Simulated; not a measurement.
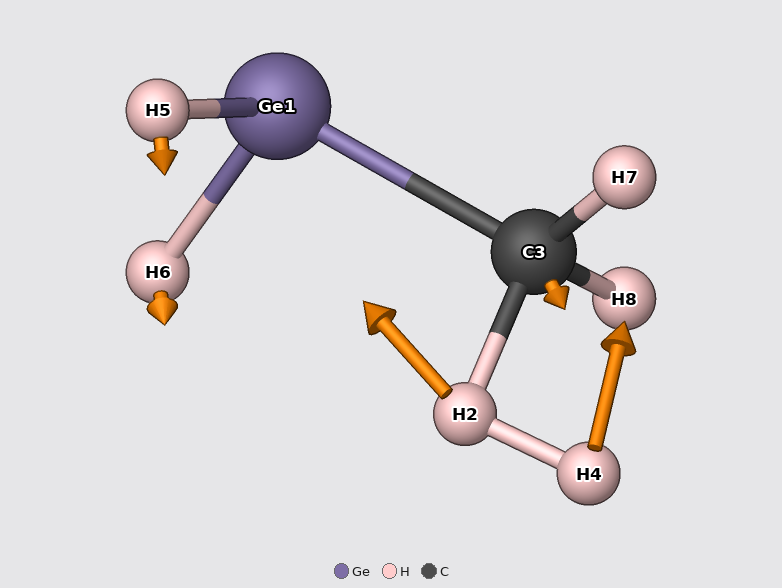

The arrows show one normal mode. Harmonic vibrations computed with RKS PBE0-D4/def2-TZVP at a stationary point of the same level. It is a saddle point of order 1.

> Estimate its harmonic wavenumber.

1044i cm⁻¹; it is mode 1 of 18 counted from the lowest.

The PBE0-D4/def2-TZVP vibrational analysis behind this (8 atoms in its input) needed 56 s of wall time on 2 threads (processor not recorded). The program was a development build.
